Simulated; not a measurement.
# Calculations on HS2O

Part 1: Relaxation

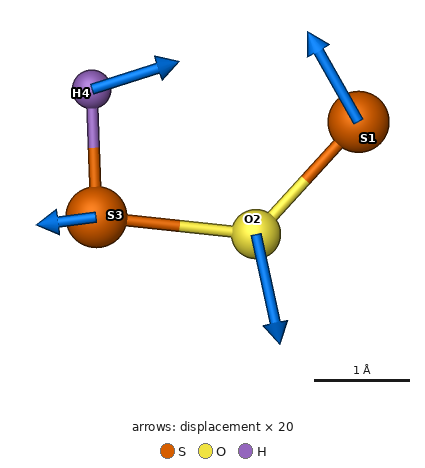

A relaxation of HS$_{2}$O (multiplicity 2). The starting structure is drawn; blue arrows show the displacements, magnified 20 times. The two geometries are superimposed by the best rigid fit.

A ball-and-stick model, seen face on.

The run was meant to prepare an end point of a later path (torsion) calculation, from a guessed geometry; whether the relaxed structure still is that end point isn't judged here.

The calculation used UKS B3LYP-D4/cc-pVDZ. Settings: collinear spin; force threshold 0.015 eV/Å; at most 40 steps.

> Describe the change and its energy.

O2 moves most after the best rigid fit: 0.060 Å. By element the largest moves are O 0.060 Å, S 0.055 Å, H 0.049 Å. Some distances before and after: S1–O2 1.601 → 1.656 Å, O2–S3 1.700 → 1.750 Å, S3–H4 1.347 → 1.365 Å. Bond angles that change, for instance: S1–O2–S3 126.4° → 121.3°. After 5 geometry steps the energy has fallen by 2.03 kcal/mol. Largest force component: 1.7 eV/Å at the start, 0.00041 eV/Å at the end.

Part 2: Relaxation

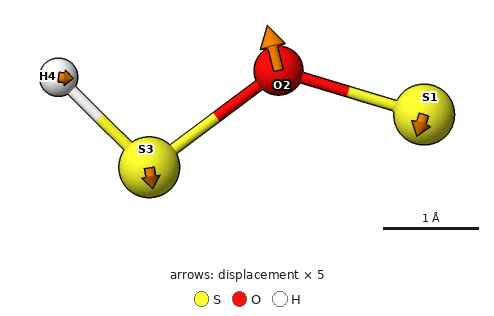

A relaxation of HS2O (multiplicity 2). The starting structure is drawn; orange arrows show the displacements, 5 times their true length. The two geometries are superimposed by the best rigid fit.

A ball-and-stick model, seen face on.

The run was meant to prepare an end point of a later path (torsion) calculation, from a guessed geometry; whether the relaxed structure still is that end point isn't judged here.

The calculation used an electronic-structure code, UKS B3LYP-D4/cc-pVDZ. Set-up: collinear spin; force threshold 0.015 eV/Å; at most 40 steps.

> Which element moves most?

Oxygen: up to 0.10 Å, against 0.05 Å for sulfur.

> What did the optimiser do to the structure, and how much energy did it gain?

O2 moves most after the best rigid fit: 0.10 Å. By element the largest moves are O 0.10 Å, S 0.05 Å, H 0.03 Å. Some distances before and after: O2–S3 1.700 → 1.766 Å, S1–O2 1.601 → 1.657 Å, S3–H4 1.347 → 1.361 Å. Bond angles that change, for instance: S1–O2–S3 126.4° → 117.2°, O2–S3–H4 98.3° → 91.9°. After 5 geometry steps the energy has fallen by 17.4 kJ/mol. Largest force component: 2.5 eV/Å at the start, 0.0031 eV/Å at the end. The run took 9.3 s on 1 thread of Intel(R) Xeon(R) 6975P-C (Granite Rapids), with other jobs on the host, peak memory 0.15 GiB.

Part 3: Path

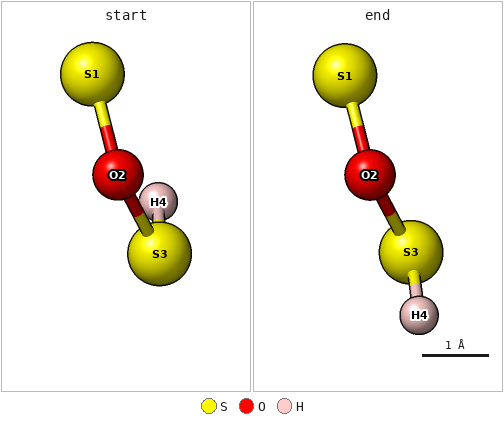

The two relaxed end points of a path for HS2O (multiplicity 2). The picture is a ball-and-stick view, seen from a free direction.

Level of theory: UKS B3LYP-D4/cc-pVDZ.

Settings: 7 movable images; climbing image; force threshold 0.05 eV/Å; iteration limit 60.

Start:
```xyz
4

S    -1.4000   -0.4196    0.9038
O    -0.4405    0.8098    0.3461
S     0.9814    0.4847   -0.6213
H     0.8592   -0.8749   -0.6285
```

End:
```xyz
4

S    -1.6492    0.4851    1.1281
O    -0.5021   -0.3868    0.3095
S     0.7849    0.5216   -0.4891
H     1.3664   -0.6199   -0.9486
```

> What barrier does the band find between them, and by what path?

The barrier is about 0.039 eV in both directions, with image 4 at the top; the ends have nearly the same energy. The motion is a rotation about the O2–S3 bond by about 180°. No bond forms or breaks between the ends. Bond angles that change up to the highest image, for instance: S1–O2–S3 121.3° → 119.0°, O2–S3–H4 96.6° → 94.5°. The band converged in 7 iterations. The largest component of the band force went from 10 to 0.031 eV/Å. The climbing image converged on the top of the path. Its vibrational analysis gives one imaginary mode (107i cm⁻¹), as a transition state must have.

Energies of the converged images:

| image | path (Å) | E (eV) |
| --- | --- | --- |
| 0 | 0.00 | 0.000 |
| 1 | 0.26 | 0.008 |
| 2 | 0.53 | 0.023 |
| 3 | 0.79 | 0.035 |
| 4 | 1.05 | 0.039 |
| 5 | 1.29 | 0.034 |
| 6 | 1.52 | 0.021 |
| 7 | 1.76 | 0.006 |
| 8 | 1.99 | -0.002 |

The geometry at the top of the path:

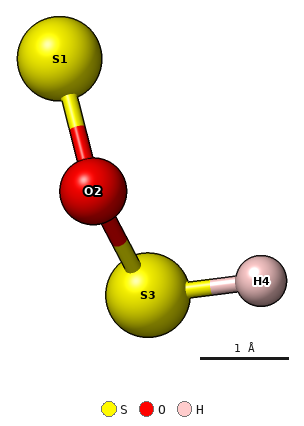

The run took 78 s on 1 thread of Intel(R) Xeon(R) 6975P-C (Granite Rapids) (shared host), peak memory 0.16 GiB.
